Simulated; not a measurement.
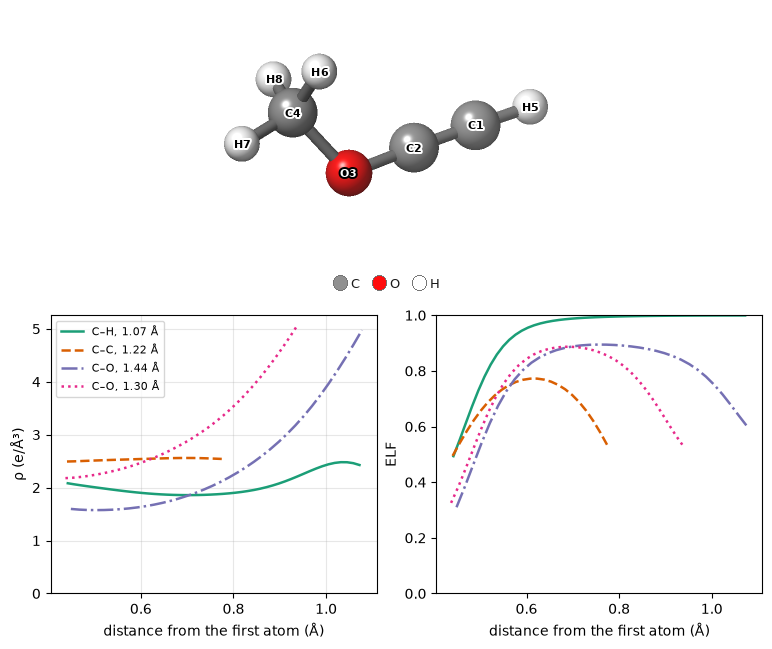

*C3H4O. Electron density and ELF along straight lines between neighbouring atoms. The curves leave out the atomic cores. The structure is drawn too.*

These are results of an electronic-structure code, RKS r2SCAN/def2-SVP, not measurements.

Input file:

```
crystal:
  periodic: [false, false, false]
  atoms:
    - { symbol: C, position_ang: [0.3177, 1.5482, -1.2725] }
    - { symbol: C, position_ang: [0.482, 0.5281, -0.7701] }
    - { symbol: O, position_ang: [0.706, -0.6475, -0.2212] }
    - { symbol: C, position_ang: [-0.1514, -0.9327, 0.7902] }
    - { symbol: H, position_ang: [0.0849, 2.5272, -1.7631] }
    - { symbol: H, position_ang: [-0.1999, -0.1796, 1.5929] }
    - { symbol: H, position_ang: [0.0457, -1.9152, 1.2317] }
    - { symbol: H, position_ang: [-1.1928, -0.9858, 0.3563] }
basis:
  gaussian: { orbitals: def2-SVP }
hamiltonian:
  xc: r2scan
relax:
  f_tol: 0.015
  max_steps: 40
output:
  orbitals: {}
```

Run with:

```sh
dft run input.yaml --threads 1 --pin off --max-ram 2048MiB --backend cpu --events-out ev --progress --plain --runs-dir out
```

The fields are those of the relaxed geometry.

**What can be read from the curves?**

C–H (1.07 Å): the density is about 2 e/Å³ at the midpoint; the ELF climbs to about 1 towards the hydrogen, as it does in any bond to H (a covalent bond by its length).
C–C (1.22 Å): ρ at the midpoint is about 2.5 e/Å³; the ELF peaks at about 0.75 between the atoms (a short, multiple covalent bond).
C–O (1.44 Å): ρ at the midpoint is about 1.9 e/Å³, with its minimum of 1.6 e/Å³ about 0.5 Å from C; the ELF peaks at about 0.90 between the atoms, as expected for a polar covalent bond.
C–O (1.30 Å): ρ is about 2.6 e/Å³ halfway; the ELF peaks at about 0.90 between the atoms: a shared but strongly polarised pair.

The r2SCAN/def2-SVP relaxation behind this (8 atoms in its input) needed 21 s of wall time on one thread of Arm Neoverse V1, with a peak memory of 0.14 GiB. The host was shared, so the time is rough. The program was a development build.
